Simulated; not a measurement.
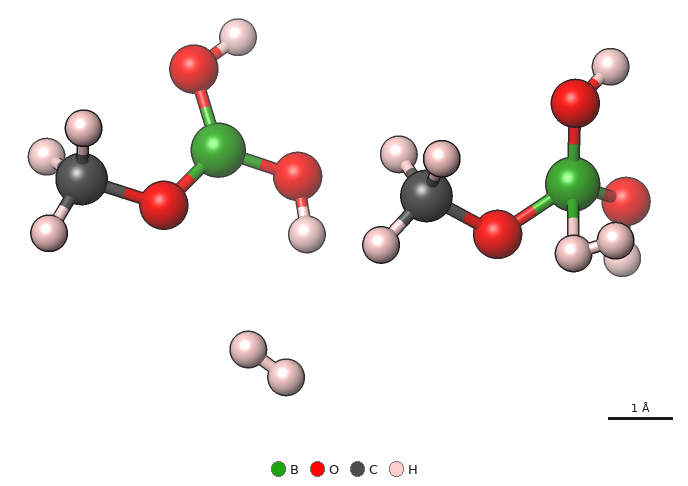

Two geometries of CH7BO3 (started from a transition state, displaced along its imaginary mode), drawn at one scale. One is the start of a relaxation, the other its converged end. The picture is a ball-and-stick view, seen at a tilt.

Method: RKS PBE0-D4/def2-TZVP. (force threshold 0.005 eV/Å; at most 200 steps)

Which geometry has the lower energy?

The left one is the relaxed one. Over 59 accepted moves (63 points after the start) the energy falls by 1.634 eV. Largest force component: 2.9 eV/Å at the start, 0.0033 eV/Å at the end. The line search rejected the trial steps at points 10, 13, 21, 23 of the run. The largest move after the best rigid fit is that of an H atom, 2.25 Å. By element the largest moves are H 2.25 Å, O 1.16 Å, B 0.57 Å, C 0.30 Å. Some distances before and after: B–H 1.647 → 3.826 Å, B–H 1.558 → 3.295 Å, B–O 1.442 → 1.363 Å, H–H 0.702 → 0.748 Å. Among the angles between lasting bonds that change: O–B–O 116.5° → 120.0°, O–C–H 107.8° → 111.2°, B–O–H 114.0° → 111.9°.

The PBE0-D4/def2-TZVP run behind this (12 atoms in its input) took 57 s of wall time on 8 threads of Intel Xeon 6975P-C. The command was `dft run in.yaml --threads 8 --pin off --events-out ev --progress --plain --max-ram 19148MiB`. The host was shared, and the program was a development build.
